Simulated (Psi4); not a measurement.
Run report: TiHSCl3, single-point calculation

- system: TiHSCl3, SMILES [SH][Ti]([Cl])([Cl])[Cl]
- method: wB97X-D/6-31G*, RKS (Psi4 1.11)

The geometry comes from this level: PBE0-D4/def2-TZVP.

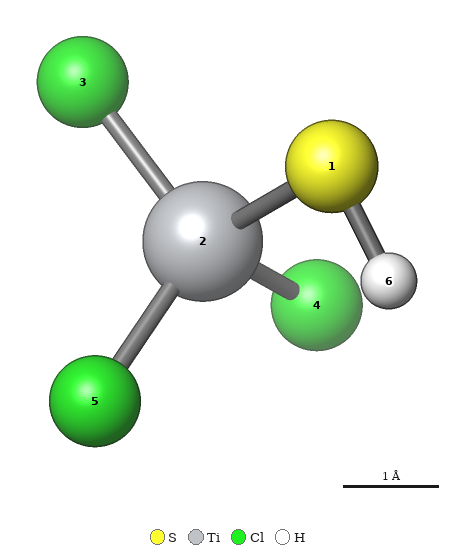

Figure 1. The structure (ball-and-stick view, seen at a tilt; atoms are numbered from 1 in the order of the input). Sticks mark near contacts. Bond lengths as drawn: Cl–Ti 2.16 to 2.17 Å, H–S 1.35 Å and S–Ti 2.25 Å.

## The input (input.inp)
```
memory 1600 mb

molecule m {
  0 1
  S     -0.927500     0.679700     1.423300
  Ti     0.383700    -0.272900    -0.142500
  Cl     1.935300    -1.269400     0.985400
  Cl    -0.800200    -1.662300    -1.320800
  Cl     1.173700     1.271500    -1.450400
  H     -1.722900     1.189100     0.458700
  symmetry c1
}

set {
  basis 6-31G*
  scf_type df
  level_shift 0.5
}

e = energy("wb97x-d")
print_variables()
```

Run on 1 thread of Intel Xeon (Granite Rapids), 16 GiB of memory available, shared host.

Launched with:
```bash
psi4 -i input.inp -o input.out -n 1
```

## The program's output
```
Psi4 1.11 release

   => Loading Basis Set <=

    Name: 6-31G*
    Role: ORBITAL
    Keyword: BASIS

   => WB97X-D: Empirical Dispersion <=

    Chai and Head-Gordon Dispersion Correction

        s6 =       1.000000

         ---------------------------------------------------------
                                   SCF
                              RKS Reference
                        1 Threads,   1525 MiB Core
         ---------------------------------------------------------

  ==> Geometry <==

    Molecular point group: c1
    Full point group: C1

    Geometry (in Angstrom), charge = 0, multiplicity = 1:

       Center              X                  Y                   Z               Mass
    ------------   -----------------  -----------------  -----------------  -----------------
         S           -1.292035500537     0.939127006212     1.548744057072    31.972071174400
         TI           0.019164499463    -0.013472993788    -0.017055942928    47.947941980000
         CL           1.570764499463    -1.009972993788     1.110844057072    34.968852682000
         CL          -1.164735500537    -1.402872993788    -1.195355942928    34.968852682000
         CL           0.809164499463     1.530927006212    -1.324955942928    34.968852682000
         H           -2.087435500537     1.448527006212     0.584144057072     1.007825032230

  Running in c1 symmetry.

  Rotational constants: A =      0.03937  B =      0.03798  C =      0.03718 [cm^-1]
  Rotational constants: A =   1180.26466  B =   1138.74768  C =   1114.54762 [MHz]
  Nuclear repulsion =  623.459892126457589

  Charge       = 0
  Multiplicity = 1
  Electrons    = 90
  Nalpha       = 45
  Nbeta        = 45

  ==> Algorithm <==

  SCF Algorithm Type is DF.
  DIIS enabled.
  MOM disabled.
  Fractional occupation disabled.
  Guess Type is SAD.
  Energy threshold   = 1.00e-06
  Density threshold  = 1.00e-06
  Integral threshold = 1.00e-12

  ==> Primary Basis <==

  Basis Set: 6-31G*
    Blend: 6-31G*
    Number of shells: 46
    Number of basis functions: 117
    Number of Cartesian functions: 117
    Spherical Harmonics?: false
    Max angular momentum: 3

  ==> DFT Potential <==

   => LibXC <=

    Version 7.1.2

   => Composite Functional: WB97X-D <=

    wB97X-D Hyb-GGA Exchange-Correlation Functional

    Deriv               =              1
    GGA                 =           TRUE
    Meta                =          FALSE

    Exchange Hybrid     =           TRUE
    MP2 Hybrid          =          FALSE

   => Exchange-Correlation Functionals <=

    1.0000   wB97X-D range-separated functional

   => Exact (HF) Exchange <=

    0.7780            HF,LR [omega = 0.2000]
    0.2220               HF

   => LibXC Density Thresholds  <==

    XC_HYB_GGA_XC_WB97X_D:  1.00E-14

   => Molecular Quadrature <=

    Radial Scheme          =       TREUTLER
    Pruning Scheme         =           NONE
    Nuclear Scheme         =       TREUTLER

    Blocking Scheme        =         OCTREE
    BS radius alpha        =              1
    Pruning alpha          =              1
    Radial Points          =             75
    Spherical Points       =            302
    Total Points           =         130367
    Total Blocks           =           1060
    Max Points             =            256
    Max Functions          =            109
    Weights Tolerance      =       1.00E-15

   => Loading Basis Set <=

    Name: (6-31G* AUX)
    Role: JKFIT
    Keyword: DF_BASIS_SCF

  ==> Integral Setup <==

  DFHelper Memory: AOs need 0.287 GiB; user supplied 0.821 GiB.
  SCF_SUBTYPE=INCORE selected. In-core MEM_DF algorithm will be used.
  Using in-core AOs.

  ==> MemDFJK: Density-Fitted J/K Matrices <==

    J tasked:                   Yes
    K tasked:                   Yes
    wK tasked:                  Yes
    Omega:                2.000E-01
    Memory [MiB]:               840
    Algorithm:                 Core
    Schwarz Cutoff:           1E-12
    Mask sparsity (%):       3.6964
    Fitting Condition:        1E-10

   => Auxiliary Basis Set <=

  Basis Set: (6-31G* AUX)
    Blend: CC-PVDZ-JKFIT + DEF2-UNIVERSAL-JKFIT
    Number of shells: 211
    Number of basis functions: 922
    Number of Cartesian functions: 922
    Spherical Harmonics?: false
    Max angular momentum: 6

  Cached 100.0% of DFT collocation blocks in 0.297 [GiB].

  Minimum eigenvalue in the overlap matrix is 5.4226850995E-03.
  Reciprocal condition number of the overlap matrix is 8.7999906613E-04.
    Using symmetric orthogonalization.

  ==> Pre-Iterations <==

  SCF Guess: Superposition of Atomic Densities via on-the-fly atomic UHF (no occupation information).

   -------------------------
    Irrep   Nso     Nmo
   -------------------------
     A        117     117
   -------------------------
    Total     117     117
   -------------------------

  ==> Iterations <==

                           Total Energy        Delta E     RMS |[F,P]|

   @DF-RKS iter SAD: -2628.06694898786645   -2.62807e+03   0.00000e+00
   @DF-RKS iter   1: -2628.65786947231300   -5.90920e-01   5.99922e-03 DIIS/ADIIS
   @DF-RKS iter   2: -2623.42798453572459    5.22988e+00   3.79640e-02 DIIS/ADIIS/SHIFT
   @DF-RKS iter   3: -2626.61535148518624   -3.18737e+00   2.34794e-02 DIIS/ADIIS/SHIFT
   @DF-RKS iter   4: -2628.14726590294003   -1.53191e+00   1.28907e-02 DIIS/ADIIS/SHIFT
   @DF-RKS iter   5: -2628.76721521219179   -6.19949e-01   5.43873e-03 DIIS/ADIIS
   @DF-RKS iter   6: -2628.93570231375907   -1.68487e-01   1.54990e-03 DIIS/ADIIS
   @DF-RKS iter   7: -2628.94731146928734   -1.16092e-02   6.97590e-04 DIIS/ADIIS
   @DF-RKS iter   8: -2628.95039008364211   -3.07861e-03   1.11493e-04 DIIS/ADIIS
   @DF-RKS iter   9: -2628.95060539155111   -2.15308e-04   3.40715e-05 DIIS
   @DF-RKS iter  10: -2628.95063944776894   -3.40562e-05   9.48670e-06 DIIS
   @DF-RKS iter  11: -2628.95064304172456   -3.59396e-06   3.65793e-06 DIIS
   @DF-RKS iter  12: -2628.95064333711707   -2.95393e-07   1.20005e-06 DIIS
   @DF-RKS iter  13: -2628.95064338235807   -4.52410e-08   6.98064e-07 DIIS
  Energy and wave function converged.

  ==> Post-Iterations <==

   Electrons on quadrature grid:
      Ntotal   =   90.0000101823 ; deviation = 1.018e-05

    Orbital Energies [Eh]
    ---------------------

    Doubly Occupied:

       1A   -179.207646     2A   -101.738205     3A   -101.732130
       4A   -101.731951     5A    -89.066893     6A    -20.191284
       7A    -16.887395     8A    -16.886067     9A    -16.885674
      10A     -9.612873    11A     -9.606714    12A     -9.606536
      13A     -8.092545    14A     -7.356534    15A     -7.354132
      16A     -7.353691    17A     -7.350494    18A     -7.350346
      19A     -7.347813    20A     -7.347620    21A     -7.347609
      22A     -7.347422    23A     -6.041299    24A     -6.037020
      25A     -6.034511    26A     -2.606216    27A     -1.710794
      28A     -1.706795    29A     -1.704061    30A     -0.939593
      31A     -0.929418    32A     -0.926468    33A     -0.849986
      34A     -0.530574    35A     -0.498187    36A     -0.486473
      37A     -0.486293    38A     -0.468204    39A     -0.467734
      40A     -0.459572    41A     -0.446294    42A     -0.438538
      43A     -0.426806    44A     -0.420548    45A     -0.376757

    Virtual:

      46A     -0.074318    47A     -0.068398    48A     -0.051563
      49A     -0.045779    50A     -0.044150    51A      0.046000
      52A      0.082668    53A      0.094082    54A      0.096795
      55A      0.127164    56A      0.230013    57A      0.233876
      58A      0.247128    59A      0.252928    60A      0.372855
      61A      0.412645    62A      0.441184    63A      0.441907
      64A      0.488397    65A      0.488768    66A      0.544168
      67A      0.556453    68A      0.560113    69A      0.582678
      70A      0.591631    71A      0.603509    72A      0.606899
      73A      0.622962    74A      0.639426    75A      0.642562
      76A      0.685212    77A      0.690414    78A      0.788110
      79A      0.810301    80A      0.839597    81A      0.854946
      82A      0.862044    83A      0.867985    84A      0.872926
      85A      0.875909    86A      0.895906    87A      0.923910
      88A      0.926506    89A      0.928379    90A      0.929937
      91A      0.932161    92A      0.939842    93A      1.065114
      94A      1.075519    95A      1.090930    96A      1.152020
      97A      1.199786    98A      1.224044    99A      1.248317
     100A      1.368292   101A      1.371607   102A      1.375968
     103A      1.856992   104A      1.871621   105A      1.874996
     106A      2.077209   107A      2.078676   108A      2.079446
     109A      2.125602   110A      2.141318   111A      2.145020
     112A      2.272226   113A      3.955772   114A      4.327613
     115A      4.330868   116A      4.340988   117A      5.314974

    Final Occupation by Irrep:
              A
    DOCC [    45 ]
    NA   [    45 ]
    NB   [    45 ]

  @DF-RKS Final Energy: -2628.95064338235807

   => Energetics <=

    Nuclear Repulsion Energy =            623.4598921264575893
    One-Electron Energy =               -4862.8576013977708499
    Two-Electron Energy =                1722.5535837619702306
    DFT Exchange-Correlation Energy =    -112.1040194355372392
    Empirical Dispersion Energy =          -0.0024984374781467
    VV10 Nonlocal Energy =                  0.0000000000000000
    Total Energy =                      -2628.9506433823585212

Computation Completed

Properties will be evaluated at   0.000000,   0.000000,   0.000000 [a0]

Properties computed using the SCF density matrix

 Multipole Moments:

 ------------------------------------------------------------------------------------
     Multipole            Electronic (a.u.)      Nuclear  (a.u.)        Total (a.u.)
 ------------------------------------------------------------------------------------

 L = 1.  Multiply by 2.5417464519 to convert [e a0] to [Debye]
 Dipole X            :          2.8345910           -3.1749195           -0.3403285
 Dipole Y            :         -2.0066111            2.2403281            0.2337170
 Dipole Z            :         -1.9766335            1.9423836           -0.0342499
 Magnitude           :                                                    0.4142707

 ------------------------------------------------------------------------------------

	total time  =          7 seconds =       0.12 minutes

  Variable Map:
  ----------------------------------------------------------------------------
  "CURRENT ENERGY"                       =>   -2628.950643382358
  "CURRENT REFERENCE ENERGY"             =>   -2628.950643382358
  "DD SOLVATION ENERGY"                  =>       0.000000000000
  "DFT FUNCTIONAL TOTAL ENERGY"          =>   -2628.948144944880
  "DFT TOTAL ENERGY"                     =>   -2628.950643382359
  "DFT VV10 ENERGY"                      =>       0.000000000000
  "DFT XC ENERGY"                        =>    -112.104019435537
  "DISPERSION CORRECTION ENERGY"         =>      -0.002498437478
  "GRID ELECTRONS ALPHA"                 =>      45.000005091143
  "GRID ELECTRONS BETA"                  =>      45.000005091143
  "GRID ELECTRONS TOTAL"                 =>      90.000010182287
  "NUCLEAR REPULSION ENERGY"             =>     623.459892126458
  "ONE-ELECTRON ENERGY"                  =>   -4862.857601397771
  "PCM POLARIZATION ENERGY"              =>       0.000000000000
  "PE ENERGY"                            =>       0.000000000000
  "SCF ITERATION ENERGY"                 =>   -2628.950643382358
  "SCF ITERATIONS"                       =>      13.000000000000
  "SCF TOTAL ENERGY"                     =>   -2628.950643382358
  "TWO-ELECTRON ENERGY"                  =>    1722.553583761970
  "WB97X-D DISPERSION CORRECTION ENERGY" =>      -0.002498437478
  "XC GRID RADIAL POINTS"                =>      75.000000000000
  "XC GRID SPHERICAL POINTS"             =>     302.000000000000
  "XC GRID TOTAL POINTS"                 =>  130367.000000000000

  Array Variable Map:
  ----------------------------------------------------------------------------
  "CURRENT DIPOLE"                       =>      -0.340328505837 ... -0.034249928239 1 by 3
  "SCF DIPOLE"                           =>      -0.340328505837 ... -0.034249928239 1 by 3
  "SCF TOTAL ENERGIES"                   =>   -2628.066948987866 ... -2628.950643382358 1 by 14

    Psi4 run time: 0:00:07.64
```

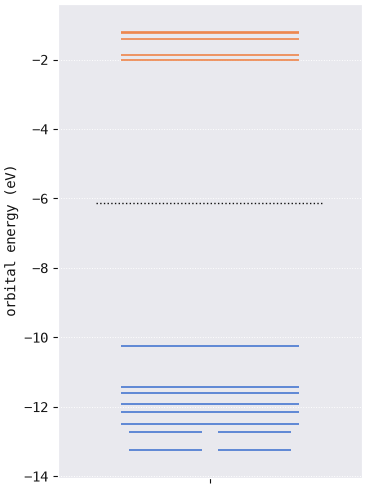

Figure 2. Orbital energies near the frontier; the dotted line parts filled from empty levels, and levels within 0.02 eV of each other stand side by side. Highest filled −10.25 eV, lowest empty −2.02 eV, 8.23 eV apart.

## Key numbers

```json
{"quantity": "outcome", "value": "converged"}
{"quantity": "total energy", "value": "−2628.950643 hartree"}
{"quantity": "dispersion energy", "value": "−0.002498 hartree"}
{"quantity": "basis functions", "value": "117"}
{"quantity": "HOMO", "value": "−10.25 eV"}
{"quantity": "LUMO", "value": "−2.02 eV"}
{"quantity": "dipole moment", "value": "1.05 D"}
{"quantity": "wall time", "value": "8.4 s"}
{"quantity": "peak memory", "value": "0.86 GiB"}
```
